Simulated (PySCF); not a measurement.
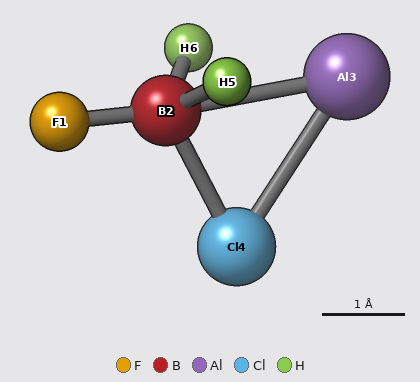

**Figure 1.** The structure (ball-and-stick view, seen at a tilt; atoms are numbered from 1 in the order of the input). Sticks mark near contacts. Bond lengths as drawn: Al–B 2.30 Å, Al–Cl 2.48 Å, B–Cl 1.96 Å, B–F 1.34 Å and B–H 1.26 Å.

# Run report: AlBH2ClF, single-point calculation

The run: single-point calculation of AlBH2ClF. Method and program: RKS r2SCAN-D4/def2-TZVPP, density fitting (PySCF 2.14.0).

The geometry comes from this level: PBE0-D4/def2-TZVP.

Log
```
Total energy -22546.314950 eV, <S^2> 0.0000
```

The run was set up as follows.

Input
```python
import json, numpy as np
from pyscf import gto, scf, dft, mp, cc
EV, BOHR = 27.211386245988, 0.529177210903
mol = gto.M(atom="""
F -0.304036 -1.895570 -0.955512
B -0.148901 -0.704069 -0.369785
Al 0.137708 1.254187 0.796614
Cl -0.270192 0.811909 -1.608058
H 0.966437 -0.492366 0.172082
H -1.012843 -0.390749 0.489856
""", basis="def2-tzvpp", charge=0, spin=0, max_memory=4335, verbose=0)
def mean_field(mol, dm=None):
    mf = dft.RKS(mol, xc="r2scan").density_fit()
    mf.conv_tol = 1e-9; mf.grids.level = 4
    mf.kernel(dm0=dm)
    if not mf.converged: mf = mf.newton().run(mf.mo_coeff, mf.mo_occ)
    assert mf.converged
    return mf
def d4(mol):
    from pyscf.dispersion.dftd4 import DFTD4Dispersion
    real = gto.M(atom=[(mol.atom_pure_symbol(i), mol.atom_coord(i)) for i in range(6)], unit='B', charge=mol.charge, spin=None, basis='def2-svp', verbose=0)
    r = DFTD4Dispersion(real, xc="r2scan", atm=True).get_dispersion(grad=True); return r["energy"], r["gradient"]
def energy_and_gradient(mol, dm=None):
    mf = mean_field(mol, dm); e, g = d4(mol)
    return mf, (mf.e_tot + e) * EV, (mf.nuc_grad_method().kernel()[:6] + g) * EV / BOHR
out = {}
mf = mean_field(mol); e = d4(mol)[0]
out.update(energy=(mf.e_tot + e) * EV, converged=True, dispersion=e * EV)
out['s2'] = mf.spin_square()[0]; out['nelec'] = mol.nelec
print(f"Total energy {out['energy']:.6f} eV, <S^2> {out['s2']:.4f}")
json.dump(out, open("out.json", "w"), default=float)
```

Run as:
```bash
OMP_NUM_THREADS=2 python run.py
```

Results in brief

| quantity | value |
| --- | --- |
| outcome | converged |
| total energy | −22546.3149 eV |
| dispersion energy | −0.0290 eV |
| hardware | 2 threads of AMD EPYC, 23 GiB of memory available, shared host |
| wall time | 9.9 s (CPU time 19 s) |
| peak memory | 0.67 GiB |
